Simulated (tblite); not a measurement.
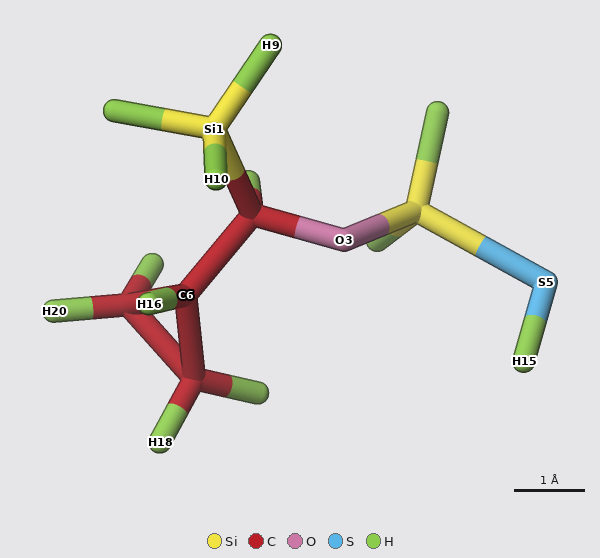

The structure as given in the input (stick view, seen at a tilt; atoms are numbered from 1 in the order of the input).

C₄H₁₂OSSi₂: geometry relaxation (part 1 of 2)

System: C₄H₁₂OSSi₂.
Method: GFN2-xTB geometry optimisation, gas phase (tblite 0.8.0).

It belongs to a series of runs on one base structure; here: H on C replaced by cPr.

**What the program printed**
```
step      E/eV     max force
  0    -693.30152    3.033
  1    -693.63146    1.325
  2    -693.74623    1.262
  3    -693.78907    0.535
  4    -693.82957    0.418
  5    -693.84727    0.352
  6    -693.87389    0.316
  7    -693.89286    0.294
  8    -693.91176    0.299
  9    -693.92603    0.283
 10    -693.93727    0.242
 11    -693.94702    0.242
 12    -693.95746    0.245
 13    -693.96728    0.237
 14    -693.97665    0.226
 15    -693.98558    0.246
 16    -693.99446    0.248
 17    -694.00373    0.260
 18    -694.01341    0.208
 19    -694.02391    0.286
 20    -694.03575    0.330
 21    -694.04780    0.269
 22    -694.05724    0.212
 23    -694.06317    0.154
 24    -694.06767    0.184
 25    -694.07243    0.216
 26    -694.07739    0.165
 27    -694.08245    0.155
 28    -694.08768    0.166
 29    -694.09275    0.192
 30    -694.09689    0.170
 31    -694.09988    0.129
 32    -694.10215    0.088
 33    -694.10418    0.114
 34    -694.10598    0.120
 35    -694.10752    0.095
 36    -694.10901    0.115
 37    -694.11056    0.067
 38    -694.11186    0.071
 39    -694.11252    0.051
 40    -694.11298    0.053
 41    -694.11353    0.051
 42    -694.11419    0.045
 43    -694.11484    0.045
 44    -694.11538    0.046
 45    -694.11586    0.050
 46    -694.11638    0.053
 47    -694.11701    0.059
 48    -694.11772    0.062
 49    -694.11853    0.062
 50    -694.11942    0.057
 51    -694.12033    0.070
 52    -694.12118    0.072
 53    -694.12208    0.078
 54    -694.12317    0.091
 55    -694.12456    0.081
 56    -694.12615    0.099
 57    -694.12781    0.121
 58    -694.12961    0.125
 59    -694.13190    0.125
 60    -694.13480    0.138
 61    -694.13782    0.164
 62    -694.13997    0.124
 63    -694.13975    0.220
 64    -694.14425    0.119
 65    -694.14647    0.100
 66    -694.14992    0.129
 67    -694.15245    0.122
 68    -694.15482    0.096
 69    -694.15660    0.083
 70    -694.15770    0.087
 71    -694.15929    0.118
 72    -694.16105    0.136
 73    -694.16345    0.129
 74    -694.16480    0.107
 75    -694.16636    0.061
 76    -694.16679    0.141
 77    -694.16729    0.060
 78    -694.16760    0.040
 79    -694.16800    0.033
 80    -694.16863    0.047
 81    -694.16902    0.048
 82    -694.16946    0.041
 83    -694.16983    0.049
 84    -694.17032    0.050
 85    -694.17093    0.063
 86    -694.17163    0.073
 87    -694.17233    0.058
 88    -694.17294    0.063
 89    -694.17348    0.063
 90    -694.17403    0.079
 91    -694.17464    0.068
 92    -694.17505    0.033
 93    -694.17533    0.032
 94    -694.17558    0.046
 95    -694.17593    0.060
 96    -694.17641    0.055
 97    -694.17691    0.061
 98    -694.17728    0.043
 99    -694.17754    0.033
100    -694.17777    0.035
101    -694.17804    0.044
102    -694.17837    0.047
103    -694.17872    0.049
104    -694.17910    0.042
105    -694.17948    0.040
106    -694.17985    0.052
107    -694.18025    0.049
108    -694.18075    0.057
109    -694.18137    0.056
110    -694.18205    0.054
111    -694.18249    0.047
112    -694.18292    0.059
113    -694.18335    0.060
114    -694.18379    0.047
115    -694.18415    0.035
116    -694.18438    0.032
117    -694.18461    0.039
118    -694.18484    0.033
119    -694.18535    0.035
120    -694.18566    0.034
121    -694.18606    0.039
122    -694.18634    0.036
123    -694.18661    0.036
124    -694.18684    0.030
125    -694.18706    0.031
126    -694.18726    0.033
127    -694.18751    0.038
128    -694.18782    0.044
129    -694.18817    0.045
130    -694.18847    0.032
131    -694.18870    0.035
132    -694.18887    0.039
133    -694.18900    0.030
134    -694.18912    0.025
135    -694.18923    0.030
136    -694.18937    0.027
137    -694.18952    0.023
138    -694.18967    0.021
139    -694.18979    0.024
140    -694.18988    0.028
141    -694.18995    0.024
142    -694.19002    0.017
143    -694.19008    0.023
144    -694.19016    0.023
145    -694.19023    0.014
146    -694.19027    0.012
147    -694.19030    0.011
148    -694.19033    0.012
149    -694.19037    0.012
150    -694.19041    0.015
151    -694.19045    0.014
152    -694.19050    0.016
153    -694.19055    0.018
154    -694.19061    0.018
155    -694.19068    0.017
156    -694.19077    0.019
157    -694.19089    0.026
158    -694.19103    0.029
159    -694.19117    0.023
160    -694.19130    0.021
161    -694.19142    0.022
162    -694.19151    0.024
163    -694.19161    0.035
164    -694.19173    0.030
165    -694.19185    0.059
166    -694.19216    0.045
167    -694.19255    0.050
168    -694.19328    0.062
169    -694.19363    0.036
170    -694.19390    0.091
171    -694.19433    0.045
172    -694.19471    0.029
173    -694.19537    0.101
174    -694.19570    0.055
175    -694.19608    0.050
176    -694.19683    0.061
177    -694.19720    0.073
178    -694.19795    0.059
179    -694.19796    0.169
180    -694.19878    0.053
181    -694.19919    0.056
182    -694.20033    0.093
183    -694.20076    0.053
184    -694.20125    0.050
185    -694.20171    0.119
186    -694.20218    0.055
187    -694.20260    0.041
188    -694.20322    0.144
189    -694.20365    0.059
190    -694.20416    0.036
191    -694.20447    0.062
192    -694.20473    0.058
193    -694.20509    0.032
194    -694.20526    0.035
195    -694.20554    0.039
196    -694.20575    0.031
197    -694.20594    0.026
198    -694.20610    0.036
199    -694.20635    0.033
200    -694.20675    0.052
201    -694.20723    0.057
202    -694.20796    0.082
203    -694.20918    0.077
204    -694.21008    0.179
205    -694.21266    0.095
206    -694.21432    0.118
207    -694.21697    0.096
208    -694.21835    0.068
209    -694.21835    0.217
210    -694.21930    0.077
211    -694.21962    0.074
212    -694.22020    0.046
213    -694.22065    0.081
214    -694.22120    0.102
215    -694.22188    0.056
216    -694.22239    0.060
217    -694.22285    0.050
218    -694.22306    0.086
219    -694.22360    0.044
220    -694.22395    0.047
221    -694.22477    0.046
222    -694.22520    0.050
223    -694.22560    0.040
224    -694.22596    0.030
225    -694.22622    0.043
226    -694.22649    0.047
227    -694.22676    0.048
228    -694.22712    0.031
229    -694.22745    0.034
230    -694.22772    0.037
231    -694.22791    0.040
232    -694.22812    0.043
233    -694.22831    0.033
234    -694.22857    0.038
235    -694.22895    0.051
236    -694.22933    0.063
237    -694.22946    0.081
238    -694.22993    0.042
239    -694.23021    0.037
240    -694.23065    0.041
241    -694.23110    0.058
242    -694.23159    0.051
243    -694.23190    0.046
244    -694.23206    0.033
245    -694.23227    0.027
246    -694.23247    0.022
247    -694.23263    0.023
248    -694.23274    0.011
249    -694.23278    0.008
```

**Trajectory as extended XYZ (Å, eV, eV/Å), 11 of the 250 frames kept, from step=0 to step=249**
```
20
Properties=species:S:1:pos:R:3:forces:R:3 step=0 energy=-693.30152
Si   -0.4257    2.3861    0.0450   -0.8110   1.2880   0.6770
C    -0.0478    0.5733   -0.1259   -0.4820  -0.1180  -0.1420
O     1.1528    0.2855    0.5291    2.2840  -1.1850  -1.6050
Si    2.3403   -0.3013   -0.5646   -0.8820   0.0850   2.0190
S     3.9431   -1.1222    0.6468   -0.7370  -0.1670   0.8690
C    -1.2332   -0.1548    0.4718   -0.1580   0.2180  -0.6550
C    -1.2956   -1.6436    0.5279   -0.9600  -0.8810   1.5610
C    -1.9887   -0.9397   -0.5824   -0.1410   0.2680  -0.2910
H     0.6108    3.2371   -0.5131    0.0890   0.0400  -0.0670
H    -0.6272    2.6181    1.5075    0.2160   0.0240  -0.4790
H    -1.7587    2.5873   -0.5816    0.3890   0.0270   0.0080
H     0.0546    0.3326   -1.2075   -0.2000  -0.0820   0.5660
H     1.7894   -1.3587   -1.4232    0.0290   0.0550   0.2060
H     2.9286    0.7255   -1.3981    0.0490   0.1910   0.0240
H     3.3466   -1.5045    1.8643    0.3510   0.5030  -1.3510
H    -1.8417    0.4104    1.2253    0.7080  -0.6060  -0.7650
H    -0.4096   -2.2665    0.3573   -0.5400   0.4040   0.0050
H    -1.9951   -2.0233    1.3352    1.1450   0.1820  -0.8840
H    -1.4774   -1.0706   -1.5611   -0.8960   0.4100   0.6720
H    -3.0708   -0.7601   -0.5558    0.5480  -0.6580  -0.3700
20
Properties=species:S:1:pos:R:3:forces:R:3 step=25 energy=-694.07243
Si   -0.3308    2.5008    0.1008   -0.0340   0.0410   0.0180
C    -0.1405    0.6159   -0.1966   -0.0140  -0.0640  -0.0680
O     1.0956    0.1643    0.3491   -0.0700   0.0130   0.2040
Si    2.3497   -0.3496   -0.5111    0.0700   0.0070  -0.0010
S     3.8612   -0.9400    0.8810   -0.0730   0.0260   0.0240
C    -1.2989   -0.1820    0.3654    0.0100   0.0110   0.0190
C    -1.2214   -1.6794    0.4668   -0.0290  -0.0370  -0.0620
C    -2.1397   -1.0448   -0.5322    0.0020  -0.0250   0.0300
H     0.7923    3.2333   -0.4767    0.0370  -0.0690  -0.0700
H    -0.4052    2.8065    1.5249   -0.0030  -0.0980   0.0780
H    -1.5895    2.8450   -0.5604   -0.0200   0.0480  -0.0250
H    -0.0982    0.4411   -1.2759   -0.0110  -0.0320  -0.1270
H     2.0201   -1.4938   -1.3573   -0.0240  -0.0340  -0.0020
H     2.9280    0.7253   -1.2986    0.0930   0.0360  -0.0710
H     3.0754   -1.4210    1.8329   -0.0330   0.0330  -0.0400
H    -1.8314    0.3123    1.1697    0.0460  -0.0070   0.0370
H    -0.3269   -2.1728    0.1112   -0.0650   0.0710  -0.0420
H    -1.6528   -2.1604    1.3329    0.0180   0.0510   0.0010
H    -1.8867   -1.1241   -1.5821    0.0320   0.0860   0.1090
H    -3.2054   -1.0661   -0.3467    0.0680  -0.0570  -0.0130
20
Properties=species:S:1:pos:R:3:forces:R:3 step=50 energy=-694.11942
Si   -0.3138    2.4905    0.0690    0.0190  -0.0180   0.0110
C    -0.1809    0.6084   -0.2624    0.0160  -0.0430  -0.0020
O     1.0748    0.2263    0.2980    0.0300   0.0120   0.0290
Si    2.3614   -0.2987   -0.5077    0.0360  -0.0290   0.0060
S     3.7466   -0.8187    1.0336   -0.0300   0.0020  -0.0260
C    -1.2820   -0.2070    0.3741    0.0080  -0.0110   0.0310
C    -1.1795   -1.7073    0.3992   -0.0070  -0.0320  -0.0260
C    -2.1907   -1.0413   -0.4783    0.0110  -0.0010  -0.0050
H     0.8578    3.1287   -0.5251    0.0160   0.0020  -0.0280
H    -0.3063    2.6630    1.5196   -0.0260   0.0090  -0.0020
H    -1.5426    2.9946   -0.5407   -0.0400  -0.0210   0.0010
H    -0.1496    0.3849   -1.3342   -0.0120   0.0250  -0.0350
H     2.0476   -1.4897   -1.2974    0.0210   0.0100  -0.0150
H     3.0082    0.7163   -1.3311   -0.0200  -0.0310   0.0400
H     2.8522   -1.3270    1.8669    0.0110   0.0200   0.0140
H    -1.7180    0.2512    1.2524   -0.0200  -0.0080   0.0400
H    -0.3195   -2.1699   -0.0609    0.0010   0.0320  -0.0470
H    -1.5246   -2.2353    1.2755    0.0040   0.0480   0.0270
H    -2.0115   -1.0487   -1.5434   -0.0380   0.0200  -0.0030
H    -3.2346   -1.1096   -0.2102    0.0200   0.0140  -0.0080
20
Properties=species:S:1:pos:R:3:forces:R:3 step=75 energy=-694.16636
Si   -0.3838    2.4202   -0.0250   -0.0140  -0.0220  -0.0150
C    -0.0958    0.5441   -0.2828   -0.0280  -0.0360   0.0020
O     1.1831    0.2467    0.2665   -0.0190  -0.0060   0.0050
Si    2.4870   -0.3565   -0.4549   -0.0170   0.0120   0.0320
S     3.6486   -0.9606    1.2352    0.0160   0.0140  -0.0120
C    -1.1268   -0.2972    0.4272    0.0090  -0.0160   0.0120
C    -1.2132   -1.7691    0.1393    0.0140   0.0280   0.0240
C    -2.3005   -0.8492   -0.3220    0.0180   0.0140   0.0210
H     0.6650    3.1433   -0.7355    0.0400   0.0220  -0.0400
H    -0.3092    2.6896    1.4081   -0.0010  -0.0070   0.0200
H    -1.7083    2.7376   -0.5567   -0.0130   0.0090  -0.0110
H    -0.0903    0.2732   -1.3451    0.0030   0.0320   0.0000
H     2.2017   -1.5216   -1.2881   -0.0060   0.0040   0.0110
H     3.2293    0.6505   -1.2051   -0.0130  -0.0130   0.0100
H     2.6763   -0.8080    2.1201    0.0360  -0.0070   0.0050
H    -1.2884    0.0023    1.4558   -0.0120  -0.0050   0.0010
H    -0.5402   -2.1714   -0.6029   -0.0190  -0.0420   0.0060
H    -1.4146   -2.4385    0.9628    0.0170  -0.0030  -0.0550
H    -2.3692   -0.6392   -1.3787   -0.0150   0.0210  -0.0030
H    -3.2560   -0.8856    0.1788    0.0040   0.0010  -0.0130
20
Properties=species:S:1:pos:R:3:forces:R:3 step=100 energy=-694.17777
Si   -0.4029    2.3980   -0.0632   -0.0080  -0.0120  -0.0010
C    -0.0824    0.5190   -0.2584    0.0130  -0.0080   0.0080
O     1.1903    0.2650    0.3304    0.0140  -0.0170  -0.0100
Si    2.4892   -0.3535   -0.3886    0.0210  -0.0030  -0.0080
S     3.7386   -0.9305    1.2468    0.0040   0.0240  -0.0070
C    -1.1006   -0.3443    0.4383   -0.0230   0.0260   0.0000
C    -1.2627   -1.7821    0.0387   -0.0070   0.0040   0.0090
C    -2.3350   -0.7871   -0.2841   -0.0100  -0.0090  -0.0160
H     0.6298    3.0980   -0.8254    0.0010   0.0060   0.0050
H    -0.3184    2.7266    1.3571    0.0100  -0.0090   0.0070
H    -1.7369    2.6873   -0.5897    0.0020  -0.0100  -0.0140
H    -0.0435    0.2353   -1.3167    0.0010   0.0140   0.0030
H     2.1833   -1.5347   -1.1894    0.0020  -0.0150   0.0030
H     3.2114    0.6395   -1.1752   -0.0120   0.0050  -0.0150
H     2.8472   -0.7236    2.2007   -0.0160   0.0030   0.0130
H    -1.1920   -0.1158    1.4933   -0.0170  -0.0180   0.0060
H    -0.6567   -2.1536   -0.7744    0.0020   0.0000   0.0060
H    -1.4471   -2.5127    0.8112   -0.0060  -0.0050  -0.0050
H    -2.4511   -0.4900   -1.3160   -0.0010   0.0220   0.0150
H    -3.2659   -0.8301    0.2614    0.0280   0.0040  -0.0020
```

Run time: the GFN2-xTB geometry optimisation behind this (20 atoms in its input) took 4.4 s on one thread of Arm Neoverse N1, with a peak memory of 0.18 GiB. The host was shared with other jobs.
